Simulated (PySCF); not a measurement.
## Single-point calculation, with input and output: CH4FSi

CH4FSi, multiplicity 4, SMILES C[SiH]F, computed with HF/def2-TZVP, UHF (PySCF 2.14.0).

The geometry is that of the parent species in another charge or spin state. The geometry comes from this level: PBE0-D4/def2-TZVP.

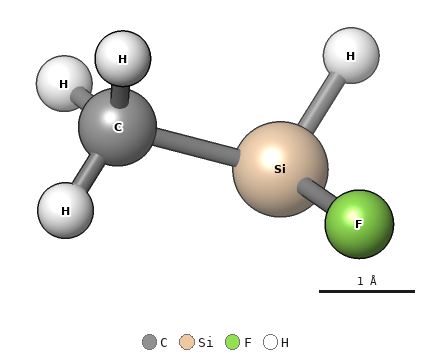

Fig. 1: The structure (ball-and-stick view, seen at a tilt). Bond lengths as drawn: C–H 1.09 Å, C–Si 1.86 Å, F–Si 1.61 Å and H–Si 1.49 Å.

### Results in brief

| quantity | value |
| --- | --- |
| outcome | converged |
| total energy | −428.375349 hartree |
| basis functions | 123 |
| ⟨S²⟩ | 3.773 |
| dipole moment | 4.62 D |
| hardware | 1 thread of Arm Neoverse V1, 24 GiB of memory available, shared host |
| wall time | 11 s |
| peak memory | 0.34 GiB |

### Remarks

Also noted for this run: the logged alpha LUMO, the gap or both are in doubt.

### The input (input.py)
```python
from pyscf import gto

system = gto.Mole()
system.atom = [
    ('C', (-0.653500, 0.389500, -0.298000)),
    ('Si', (0.917400, -0.594100, -0.104100)),
    ('F', (0.640700, -1.812800, 0.909600)),
    ('H', (-1.444900, -0.207800, -0.754100)),
    ('H', (-0.470200, 1.260900, -0.931700)),
    ('H', (-1.000700, 0.738300, 0.679600)),
    ('H', (2.011300, 0.226000, 0.498700)),
]
system.verbose = 4
system.max_memory = 1860
system.spin = 3
system.basis = 'def2-tzvp'
system.build()

myscf = system.UHF()
myscf.conv_tol = 1e-10
myscf.kernel()
if not myscf.converged:
    myscf = myscf.newton().run(myscf.mo_coeff, myscf.mo_occ)

energy = myscf.e_tot
print('E(%s) = %.9f' % ('HF', energy))
```

Launch command:
```bash
OMP_NUM_THREADS=1 python input.py
```

### Log
```
PySCF version 2.14.0

[INPUT] num. atoms = 7
[INPUT] num. electrons = 33
[INPUT] charge = 0
[INPUT] spin (= nelec alpha-beta = 2S) = 3
[INPUT] symmetry False subgroup None
[INPUT] Mole.unit = angstrom
[INPUT] Symbol           X                Y                Z      unit          X                Y                Z       unit  Magmom
[INPUT]  1 C     -0.653500000000   0.389500000000  -0.298000000000 AA   -1.234936022403   0.736048325518  -0.563138385120 Bohr   0.0
[INPUT]  2 Si     0.917400000000  -0.594100000000  -0.104100000000 AA    1.733634746676  -1.122686290604  -0.196720489567 Bohr   0.0
[INPUT]  3 F      0.640700000000  -1.812800000000   0.909600000000 AA    1.210747528009  -3.425695518612   1.718894882904 Bohr   0.0
[INPUT]  4 H     -1.444900000000  -0.207800000000  -0.754100000000 AA   -2.730465277384  -0.392685088685  -1.425042470535 Bohr   0.0
[INPUT]  5 H     -0.470200000000   1.260900000000  -0.931700000000 AA   -0.888549223770   2.382755670464  -1.760657830257 Bohr   0.0
[INPUT]  6 H     -1.000700000000   0.738300000000   0.679600000000 AA   -1.891048932852   1.395184797766   1.284257874254 Bohr   0.0
[INPUT]  7 H      2.011300000000   0.226000000000   0.498700000000 AA    3.800806154338   0.427078104152   0.942406418321 Bohr   0.0

nuclear repulsion = 106.882452021489
number of shells = 51
number of NR pGTOs = 187
number of NR cGTOs = 123
basis = def2-tzvp
ecp = {}

******** <class 'pyscf.scf.uhf.UHF'> ********
method = UHF
initial guess = minao
damping factor = 0
level_shift factor = 0
DIIS = <class 'pyscf.scf.diis.CDIIS'>
diis_start_cycle = 1
diis_space = 8
diis_damp = 0
SCF conv_tol = 1e-10
SCF conv_tol_grad = None
SCF max_cycles = 50
direct_scf = True
direct_scf_tol = 1e-13
number electrons alpha = 18  beta = 15
Set gradient conv threshold to 1e-05
init E= -428.625079872592
  alpha nocc = 18  HOMO = 0.0752153250351519  LUMO = 0.0925947716044461
  beta  nocc = 15  HOMO = -0.480250392386232  LUMO = -0.35088112762277

WARN: HOMO 0.0752153250351519 >= LUMO -0.35088112762277

cycle= 1 E= -428.253159462437  delta_E= 0.372  |g|= 0.43  |ddm|=  3.7
  alpha nocc = 18  HOMO = -0.13526814071038  LUMO = 0.144042706404545
  beta  nocc = 15  HOMO = -0.506826377218854  LUMO = -0.225911240536696

WARN: HOMO -0.13526814071038 >= LUMO -0.225911240536696

cycle= 2 E= -428.332751314472  delta_E= -0.0796  |g|= 0.317  |ddm|= 1.49
  alpha nocc = 18  HOMO = -0.12893345662232  LUMO = 0.160041565955957
  beta  nocc = 15  HOMO = -0.525201564129574  LUMO = -0.166196042314773

WARN: HOMO -0.12893345662232 >= LUMO -0.166196042314773

cycle= 3 E= -428.36807798768  delta_E= -0.0353  |g|= 0.0554  |ddm|= 0.194
  alpha nocc = 18  HOMO = -0.127348349095854  LUMO = 0.169392044300787
  beta  nocc = 15  HOMO = -0.501510863117922  LUMO = -0.132625723468223

WARN: HOMO -0.127348349095854 >= LUMO -0.132625723468223

cycle= 4 E= -428.372721855542  delta_E= -0.00464  |g|= 0.0243  |ddm|= 0.269
  alpha nocc = 18  HOMO = -0.131637574136334  LUMO = 0.169027039992283
  beta  nocc = 15  HOMO = -0.504093816122129  LUMO = -0.133426537795586

WARN: HOMO -0.131637574136334 >= LUMO -0.133426537795586

cycle= 5 E= -428.374091843427  delta_E= -0.00137  |g|= 0.0137  |ddm|= 0.174
  alpha nocc = 18  HOMO = -0.133634291255895  LUMO = 0.169448705183051
  beta  nocc = 15  HOMO = -0.50339945607427  LUMO = -0.13040594223289
  HOMO = -0.133634291256  LUMO = -0.130405942233  gap/eV = 0.08785
cycle= 6 E= -428.374801845334  delta_E= -0.00071  |g|= 0.00738  |ddm|= 0.21
  alpha nocc = 18  HOMO = -0.134810547801258  LUMO = 0.169826603586925
  beta  nocc = 15  HOMO = -0.502679547879808  LUMO = -0.128932978951269
  HOMO = -0.134810547801  LUMO = -0.128932978951  gap/eV = 0.15994
cycle= 7 E= -428.375109310693  delta_E= -0.000307  |g|= 0.00389  |ddm|= 0.209
  alpha nocc = 18  HOMO = -0.135335172333299  LUMO = 0.169768938728487
  beta  nocc = 15  HOMO = -0.502614824301354  LUMO = -0.12807905295665
  HOMO = -0.135335172333  LUMO = -0.128079052957  gap/eV = 0.19745
cycle= 8 E= -428.375220502103  delta_E= -0.000111  |g|= 0.00228  |ddm|= 0.161
  alpha nocc = 18  HOMO = -0.135223265713776  LUMO = 0.169727437460836
  beta  nocc = 15  HOMO = -0.502632625397652  LUMO = -0.127855414116787
  HOMO = -0.135223265714  LUMO = -0.127855414117  gap/eV = 0.20049
cycle= 9 E= -428.375264171238  delta_E= -4.37e-05  |g|= 0.00147  |ddm|= 0.11
  alpha nocc = 18  HOMO = -0.135141814110646  LUMO = 0.169710069618633
  beta  nocc = 15  HOMO = -0.502670476073355  LUMO = -0.12758008194163
  HOMO = -0.135141814111  LUMO = -0.127580081942  gap/eV = 0.20577
cycle= 10 E= -428.375283726381  delta_E= -1.96e-05  |g|= 0.00112  |ddm|= 0.0689
  alpha nocc = 18  HOMO = -0.135026932996652  LUMO = 0.169729118731562
  beta  nocc = 15  HOMO = -0.502749075943342  LUMO = -0.127425683582629
  HOMO = -0.135026932997  LUMO = -0.127425683583  gap/eV = 0.20684
cycle= 11 E= -428.375293661622  delta_E= -9.94e-06  |g|= 0.000986  |ddm|= 0.0274
  alpha nocc = 18  HOMO = -0.134913860380763  LUMO = 0.16979215922265
  beta  nocc = 15  HOMO = -0.50286712182335  LUMO = -0.127226664848116
  HOMO = -0.134913860381  LUMO = -0.127226664848  gap/eV = 0.20918
cycle= 12 E= -428.375303737414  delta_E= -1.01e-05  |g|= 0.000878  |ddm|= 0.0133
  alpha nocc = 18  HOMO = -0.134802633579696  LUMO = 0.169893655594086
  beta  nocc = 15  HOMO = -0.503248252721441  LUMO = -0.126927541266639
  HOMO = -0.13480263358  LUMO = -0.126927541267  gap/eV = 0.21429
cycle= 13 E= -428.375319076857  delta_E= -1.53e-05  |g|= 0.000704  |ddm|= 0.0177
  alpha nocc = 18  HOMO = -0.134597822969511  LUMO = 0.170042608922027
  beta  nocc = 15  HOMO = -0.503623456487752  LUMO = -0.12647995595313
  HOMO = -0.13459782297  LUMO = -0.126479955953  gap/eV = 0.22090
cycle= 14 E= -428.375332518406  delta_E= -1.34e-05  |g|= 0.00055  |ddm|= 0.0181
  alpha nocc = 18  HOMO = -0.134445177681286  LUMO = 0.170153238393421
  beta  nocc = 15  HOMO = -0.504038271660534  LUMO = -0.126172433354114
  HOMO = -0.134445177681  LUMO = -0.126172433354  gap/eV = 0.22511
cycle= 15 E= -428.375340874782  delta_E= -8.36e-06  |g|= 0.000407  |ddm|= 0.0175
  alpha nocc = 18  HOMO = -0.134411149602506  LUMO = 0.17019390529038
  beta  nocc = 15  HOMO = -0.504013951577505  LUMO = -0.126167683756016
  HOMO = -0.134411149603  LUMO = -0.126167683756  gap/eV = 0.22432
cycle= 16 E= -428.37534343136  delta_E= -2.56e-06  |g|= 0.000342  |ddm|= 0.0169
  alpha nocc = 18  HOMO = -0.134316973382518  LUMO = 0.170289827458052
  beta  nocc = 15  HOMO = -0.504339405389203  LUMO = -0.125822107327416
  HOMO = -0.134316973383  LUMO = -0.125822107327  gap/eV = 0.23116
cycle= 17 E= -428.375346697255  delta_E= -3.27e-06  |g|= 0.000254  |ddm|= 0.0205
  alpha nocc = 18  HOMO = -0.134333088657399  LUMO = 0.170316461333398
  beta  nocc = 15  HOMO = -0.504277606078475  LUMO = -0.125829468639921
  HOMO = -0.134333088657  LUMO = -0.12582946864  gap/eV = 0.23140
cycle= 18 E= -428.375347993393  delta_E= -1.3e-06  |g|= 0.000171  |ddm|= 0.0248
  alpha nocc = 18  HOMO = -0.134312246549605  LUMO = 0.170369162258888
  beta  nocc = 15  HOMO = -0.504364985863106  LUMO = -0.125666808941226
  HOMO = -0.13431224655  LUMO = -0.125666808941  gap/eV = 0.23525
cycle= 19 E= -428.375348856866  delta_E= -8.63e-07  |g|= 9.08e-05  |ddm|= 0.024
  alpha nocc = 18  HOMO = -0.134302296745446  LUMO = 0.170385694624301
  beta  nocc = 15  HOMO = -0.504401909648323  LUMO = -0.125602539319225
  HOMO = -0.134302296745  LUMO = -0.125602539319  gap/eV = 0.23673
cycle= 20 E= -428.375349006115  delta_E= -1.49e-07  |g|= 5.36e-05  |ddm|= 0.00948
  alpha nocc = 18  HOMO = -0.134299546501722  LUMO = 0.170388563412738
  beta  nocc = 15  HOMO = -0.50439236798622  LUMO = -0.125600816775922
  HOMO = -0.134299546502  LUMO = -0.125600816776  gap/eV = 0.23670
cycle= 21 E= -428.375349028557  delta_E= -2.24e-08  |g|= 3.62e-05  |ddm|= 0.0037
  alpha nocc = 18  HOMO = -0.134294310101808  LUMO = 0.170392062545134
  beta  nocc = 15  HOMO = -0.504415443711871  LUMO = -0.125575787807797
  HOMO = -0.134294310102  LUMO = -0.125575787808  gap/eV = 0.23724
cycle= 22 E= -428.375349040819  delta_E= -1.23e-08  |g|= 1.9e-05  |ddm|= 0.00105
  alpha nocc = 18  HOMO = -0.134293137604473  LUMO = 0.170392916483562
  beta  nocc = 15  HOMO = -0.504421419715129  LUMO = -0.12556856101358
  HOMO = -0.134293137604  LUMO = -0.125568561014  gap/eV = 0.23741
cycle= 23 E= -428.375349044061  delta_E= -3.24e-09  |g|= 9.93e-06  |ddm|= 0.000705
  alpha nocc = 18  HOMO = -0.13429246487884  LUMO = 0.170393909776257
  beta  nocc = 15  HOMO = -0.504425792525787  LUMO = -0.125564315506786
  HOMO = -0.134292464879  LUMO = -0.125564315507  gap/eV = 0.23751
cycle= 24 E= -428.375349045399  delta_E= -1.34e-09  |g|= 4.51e-06  |ddm|= 0.000475
  alpha nocc = 18  HOMO = -0.134292433791515  LUMO = 0.170394404536027
  beta  nocc = 15  HOMO = -0.504426798485007  LUMO = -0.125562377639994
  HOMO = -0.134292433792  LUMO = -0.12556237764  gap/eV = 0.23756
cycle= 25 E= -428.37534904562  delta_E= -2.21e-10  |g|= 2e-06  |ddm|= 0.000314
  alpha nocc = 18  HOMO = -0.13429262104691  LUMO = 0.170394445736019
  beta  nocc = 15  HOMO = -0.504427114222075  LUMO = -0.125561941744188
  HOMO = -0.134292621047  LUMO = -0.125561941744  gap/eV = 0.23757
cycle= 26 E= -428.375349045642  delta_E= -2.23e-11  |g|= 1.1e-06  |ddm|= 5.17e-05
  alpha nocc = 18  HOMO = -0.134292588287224  LUMO = 0.170394474079082
  beta  nocc = 15  HOMO = -0.504427018885011  LUMO = -0.125561977660702
  HOMO = -0.134292588287  LUMO = -0.125561977661  gap/eV = 0.23757
```

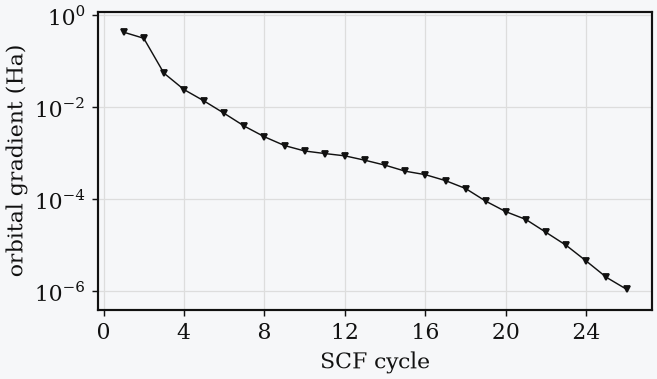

Fig. 2: Convergence of the self-consistent field: orbital gradient against the SCF cycle. The residual falls at every step.

```
Extra cycle  E= -428.375349045647  delta_E= -4.32e-12  |g|= 8.44e-07  |ddm|= 8.79e-06
converged SCF energy = -428.375349045647  <S^2> = 3.7733222  2S+1 = 4.0116441
E(HF) = -428.375349046
```
